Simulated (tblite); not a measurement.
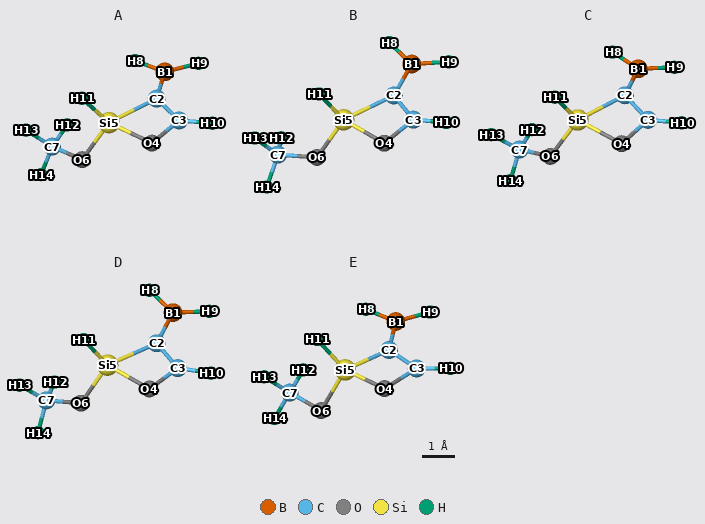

5 geometries from one relaxation of C₃H₇BO₂Si, in shuffled order. The picture is a ball-and-stick view, seen from a free direction.

Computed with GFN2-xTB geometry optimisation, gas phase in tblite. 

Put them in the order of the run, from the start to the converged end.

E, A, C, D, B. They are steps 0, 13, 32, 53, 95, at +1.310 eV, +0.157 eV, +0.060 eV, +0.020 eV relative to the last. After 95 geometry steps the energy has fallen by 1.310 eV. The largest move after the best rigid fit is that of H8, 0.96 Å. Largest moves by element: H 0.96 Å, B 0.61 Å, C 0.48 Å, O 0.34 Å, Si 0.30 Å. Some distances before and after: C2–Si5 1.727 → 1.901 Å, Si5–O6 1.741 → 1.608 Å, C3–O4 1.447 → 1.353 Å, O4–Si5 1.657 → 1.712 Å. Among the angles between lasting bonds that change: Si5–O6–C7 108.2° → 128.0°, O4–C3–H10 131.7° → 117.4°, C2–Si5–O6 111.4° → 124.3°.

Timing: the GFN2-xTB geometry optimisation behind this (14 atoms in its input) took 0.54 s of wall time on one thread of Arm Neoverse V1, with a peak memory of 0.18 GiB. The host was shared, so the time is rough.
